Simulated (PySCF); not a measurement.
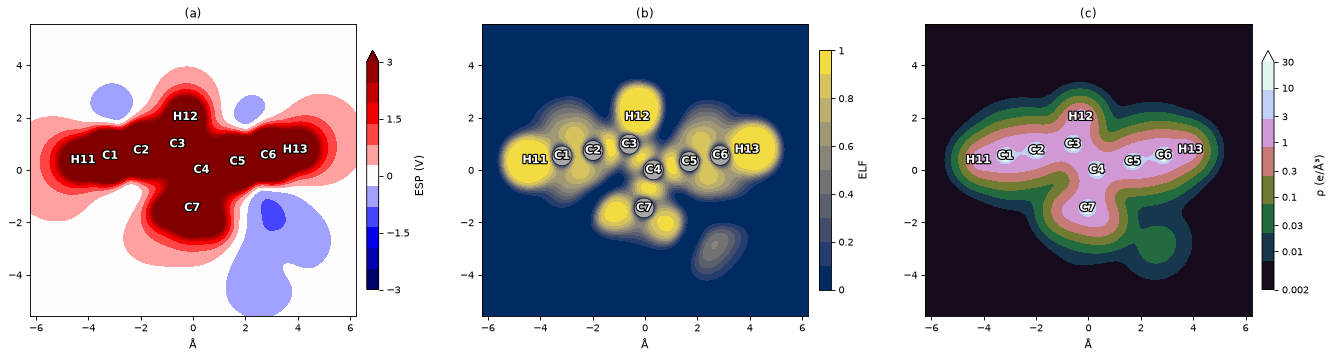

*C$_{8}$H$_{9}$ClSi (SMILES C#C/C=C(/C#C)C[SiH2]CCl). (a) molecular electrostatic potential; (b) ELF; (c) total electron density on the plane of atoms C3, C4 and C7. Grey discs cover the atomic cores in the ELF map.*

Geometry: GFN2-xTB.

These are results of PySCF, PBE0/pcSseg-1, SCF density, gas phase, non-relativistic, not measurements.

```yaml
atoms:
  - { symbol: C, position_ang: [2.9862, -2.2255, -0.1418] }
  - { symbol: C, position_ang: [2.5432, -1.1302, 0.0829] }
  - { symbol: C, position_ang: [2.0357, 0.1528, 0.3418] }
  - { symbol: C, position_ang: [0.8919, 0.6143, -0.1998] }
  - { symbol: C, position_ang: [0.4410, 1.9177, 0.1011] }
  - { symbol: C, position_ang: [0.0405, 3.0275, 0.3288] }
  - { symbol: C, position_ang: [0.0283, -0.2009, -1.1078] }
  - { symbol: Si, position_ang: [-1.3028, -1.1484, -0.1174] }
  - { symbol: C, position_ang: [-2.4294, 0.1384, 0.7417] }
  - { symbol: Cl, position_ang: [-3.2223, 1.1402, -0.5057] }
  - { symbol: H, position_ang: [3.3819, -3.1779, -0.3328] }
  - { symbol: H, position_ang: [2.6212, 0.7781, 1.0038] }
  - { symbol: H, position_ang: [-0.3062, 3.9963, 0.5331] }
  - { symbol: H, position_ang: [-0.4573, 0.4504, -1.8358] }
  - { symbol: H, position_ang: [0.6479, -0.9176, -1.6470] }
  - { symbol: H, position_ang: [-2.1203, -1.9538, -1.0256] }
  - { symbol: H, position_ang: [-0.6862, -1.9578, 0.9387] }
  - { symbol: H, position_ang: [-1.8783, 0.8244, 1.3812] }
  - { symbol: H, position_ang: [-3.2249, -0.3187, 1.3247] }
```

What do the fields say about this system?

The section cuts through C and H sites.
C–C (1.20 Å): ρ at the midpoint is about 2.7 e/Å³; the ELF peaks at about 0.85 between the atoms: a multiple bond.
C–H (1.05 Å): the density is about 2.2 e/Å³ at the midpoint; the ELF climbs to about 1 towards the hydrogen, as it does in any bond to H: a covalent bond by its length.
C–C (1.35 Å): ρ at the midpoint is about 2.2 e/Å³; the ELF peaks at about 0.95 between the atoms, as expected for localised, covalent bonding.
Outside the dense part of the molecule the potential is most negative (−0.9 V) near Cl10, which lies off the plane.

The PBE0/pcSseg-1 NMR shielding run behind this (19 atoms in its input) took 69 s of wall time on one thread of Arm Neoverse V2, with a peak memory of 1.1 GiB. The host was shared with other jobs.
